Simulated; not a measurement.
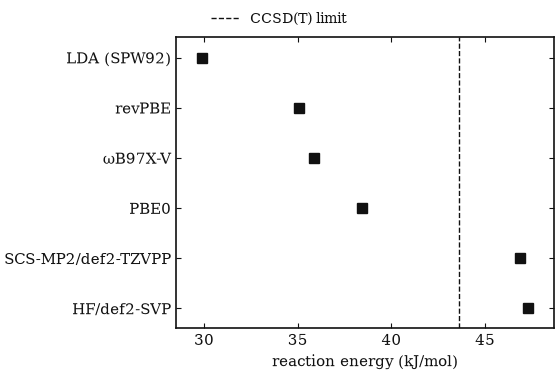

Electronic reaction energy of GeSbH₅ ([GeH3][SbH2]) + SiHClF₂ (F[SiH](F)Cl) → GeSiH₃ClF₂ (F[Si](F)(Cl)[GeH3]) + SbH₃ ([SbH3]) (SMILES in brackets) at several levels (functionals in def2-TZVPP unless a basis is named), isolated molecules at PBE0-D4 triple-zeta geometries, minima by their frequencies, no zero-point or thermal terms. The line is frozen-core CCSD(T) at the basis limit (MP2 extrapolated from triple and quadruple zeta, plus CCSD(T) less MP2 in a smaller set). No dispersion term is added to revPBE and PBE0. The distance of SCS-MP2/def2-TZVPP and HF/def2-SVP to the limit includes basis error. Core potentials past Kr.

Q: Which level comes closest to the line (CCSD(T) limit), and which misses most?

A: Closest SCS-MP2/def2-TZVPP (46.9 kJ/mol), against 43.6 kJ/mol; farthest LDA (SPW92) (29.9 kJ/mol).

Q: What do zero-point energy and temperature add?

A: Zero-point change −6.2 kJ/mol; at 298.15 K and 1 bar the CCSD(T) limit plus thermal terms gives an enthalpy of reaction of 39.8 and a free energy of 42.9 kJ/mol (harmonic PBE0-D4 modes, ideal gas).

Caveats: no scalar relativity up to krypton; outer-core shells are correlated without core-valence functions, which makes the correlated values less sure; spin-orbit coupling is left out, and with Sb it can shift these values.
